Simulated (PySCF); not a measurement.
**C8H6, SMILES `c1ccc2c(c1)C=C2`: what the electrons do**

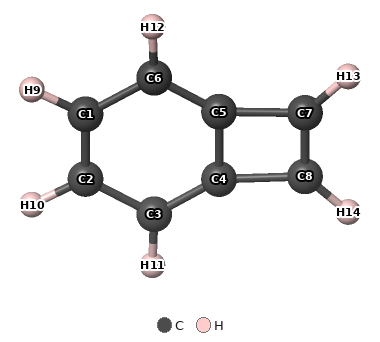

The molecule, with its atoms numbered as below. No frequency check shows the geometry to be a minimum.

Cartesian coordinates (Å):

```
C1      -1.8220    0.6835    0.0000
C2      -1.8220   -0.6835    0.0000
C3      -0.6175   -1.4413    0.0000
C4       0.5188   -0.7122    0.0000
C5       0.5188    0.7122    0.0000
C6      -0.6175    1.4413    0.0000
C7       2.0256    0.6709    0.0000
C8       2.0256   -0.6709    0.0000
H9      -2.7622    1.2156    0.0000
H10     -2.7622   -1.2156    0.0000
H11     -0.6492   -2.5205    0.0000
H12     -0.6492    2.5205    0.0000
H13      2.7819    1.4322    0.0000
H14      2.7819   -1.4322    0.0000
```

### 1. Bonding charge

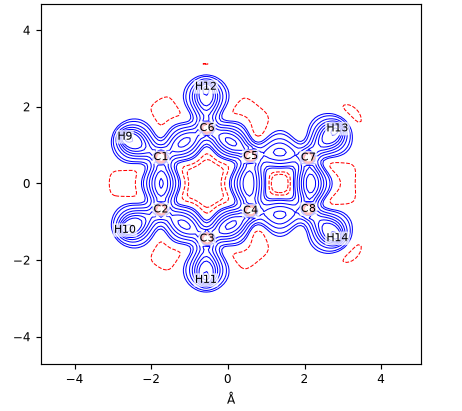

Deformation density (molecule less spherical, spin-averaged free atoms) in the molecular plane; contours at ±0.05 to ±0.8 e/Å³; solid blue lines: gain, dashed red lines: loss.

Computed with PySCF, PBE/def2-SVPD, geometry: GFN2-xTB. This is a single-reference result, which may miss multireference character in this system.

Question: Describe the bonding that the map shows.

Answer: C7–H13 and C8–H14: +0.70 e/Å³ at the bond critical point (bond length 1.07 Å). C1–H9 and C2–H10: +0.68 e/Å³ at the bond critical point (bond length 1.08 Å). C3–H11 and C6–H12: +0.68 e/Å³ at the bond critical point (bond length 1.08 Å). C7–C8: +0.67 e/Å³ at the bond critical point (bond length 1.34 Å). C3–C4 and C5–C6: +0.63 e/Å³ at the bond critical point (bond length 1.35 Å). C1–C2: +0.62 e/Å³ at the bond critical point (bond length 1.37 Å). C4–C5: +0.58 e/Å³ at the bond critical point (bond length 1.42 Å). C2–C3 and C1–C6: +0.53 e/Å³ at the bond critical point (bond length 1.42 Å). C5–C7 and C4–C8: +0.42 e/Å³ at the bond critical point (bond length 1.51 Å). In all, 3.1 electrons gather in the regions of gain relative to the promolecule.

Question: Where do the Hirshfeld charges lie?

Answer: The highest Hirshfeld charge is on H13 and H14 (+0.05 e), the lowest on C3 and C6 (−0.05 e).

### 2. Local ionisation energy

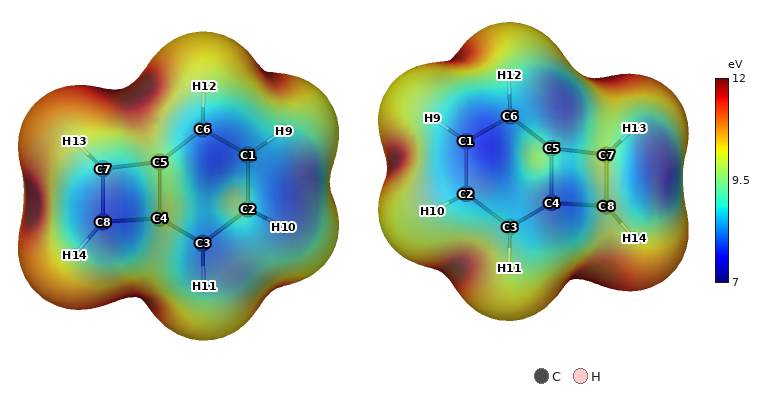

Average local ionisation energy on the surface of electron density 0.001 a.u. (back view left, front view right).

Question: Locate the minima of the map.

Answer: The lowest value is 7.7 eV, off the C1–C2 bond (2.1 to 2.2 Å from its atoms), and at like points elsewhere. For comparison, the highest occupied orbital lies at −4.9 eV.

### 3. The π system

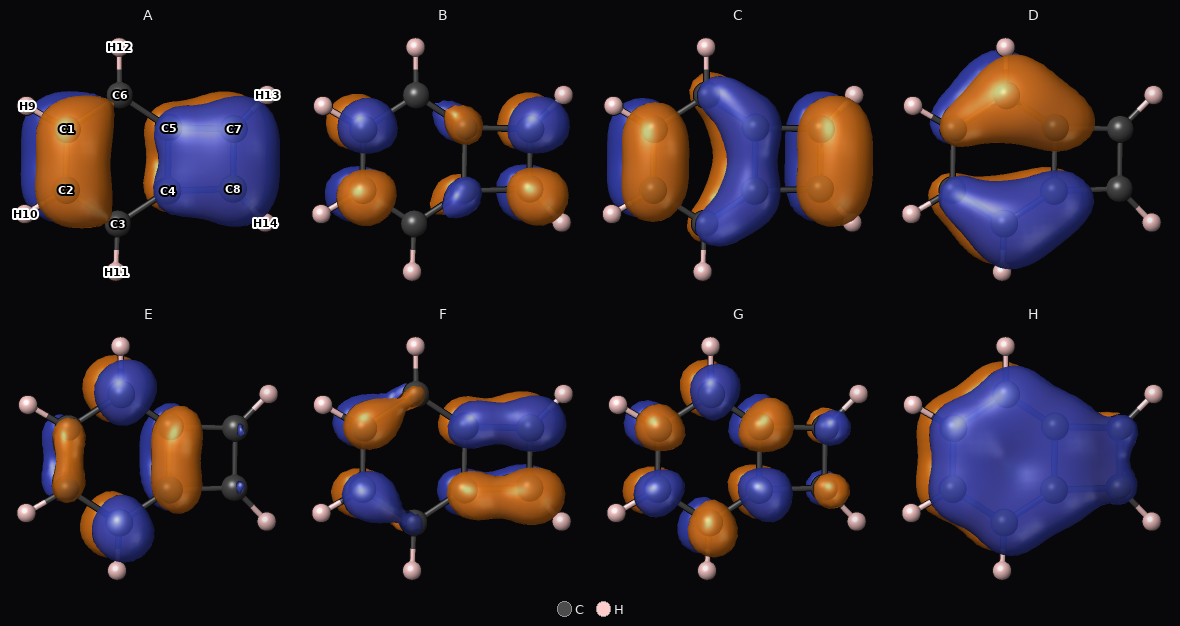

Natural orbitals of the π active space, CASSCF(8,8), singlet state, in random order.

Level of theory: cc-pVDZ basis (PySCF), at a geometry from GFN2-xTB.

Question: Which orbitals are strongly, which singly and which weakly occupied?

Answer: Strongly: H (1.96), A (1.92), D (1.91), C (1.86). Weakly: F (0.14), E (0.09), B (0.08), G (0.04). Broadly, orbitals with more nodes between bonded atoms hold fewer electrons.

Question: How multiconfigurational is the state?

Answer: The leading determinant weighs 0.84; the effective number of unpaired electrons, Σ n²(2−n)², is 0.25; the most occupied of the weakly occupied orbitals holds 0.14 e, as in an ordinary closed-shell π system. The active space lowers the energy by 2.84 eV against Hartree–Fock.

Question: Where does the lowest triplet lie relative to the singlet, at this geometry and within this active space?

Answer: 2.15 eV above it by strongly contracted NEVPT2 (+2.36 eV by CASSCF); a small basis tends to put such gaps a few tenths of an eV too high. This is a vertical energy for π states alone; a state that uses lone pairs or σ orbitals may lie lower.

The PySCF runs shown took 34 s and 66 s on 1 thread of AMD EPYC 7R13 Processor (Zen 3), with other jobs on the host.
